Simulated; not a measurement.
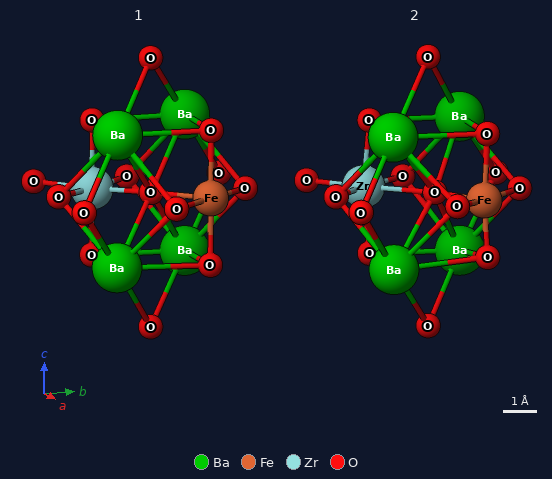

Two geometries of a defect cell of composition Ba₈FeZr₇O₂₄ (cell charge +1), drawn at one scale. One is the start of a relaxation, the other its converged end. A ball-and-stick model of the atoms within 4.2 Å of the atom that moves most (axes of the conventional cell (2 times the calculation's cell) (origin shifted)), seen slightly off an axis. Lengths and directions refer to the drawn axes.

These are results of an electronic-structure code, DFT, PBEsol, PAW, plane waves, not measurements. Set-up: plane-wave cutoff 420 eV; k-point mesh 1 × 1 × 1; mesh shifted by (0.25, 0.25, 0.25); collinear spin; atoms relaxed in a fixed cell; force threshold 0.03 eV/Å; at most 80 steps.

### Which one is relaxed?

Structure 2 is the relaxed one. The energy falls by 1.722 eV per cell of the calculation in 10 accepted moves (13 points after the start). The largest force component goes from 2.5 to 0.026 eV/Å. The line search rejected the trial steps at points 6, 8 of the run. 1 step only repeated the SCF at the same geometry. An O atom moves most: 0.28 Å roughly along [1 1 0]. Largest moves by element: O 0.28 Å, Zr 0.18 Å, Fe 0.11 Å, Ba 0.08 Å. The lattice vectors keep their values. Some distances before and after: O–Zr 2.073 → 2.508 Å, Fe–O 2.105 → 1.783 Å, Fe–O 2.078 → 1.783 Å, Ba–Zr 3.554 → 3.709 Å. Bond angles that change, for instance: O–Zr–O 178.7° → 168.3°, Ba–O–Fe 89.7° → 99.5°, Ba–O–Ba 178.3° → 169.0°.

Limits of the set-up: the periodic images lie only 8.4 Å apart, so the values are limited by the cell's size; the cell is charged, on a uniform background, and energies carry no finite-size correction.

A run of the PBEsol relaxation behind this (40 atoms in its input) took 16 s (wall time) on one NVIDIA GB200 GPU, with 8 threads of Arm Neoverse V2. The command was `dft run in.yaml --threads 8 --pin off --max-ram 118750MiB --runs-dir r --events-out ev --progress --plain --backend cuda --devices 0, --max-vram 170GiB`. The host was shared, and the program was a development build.
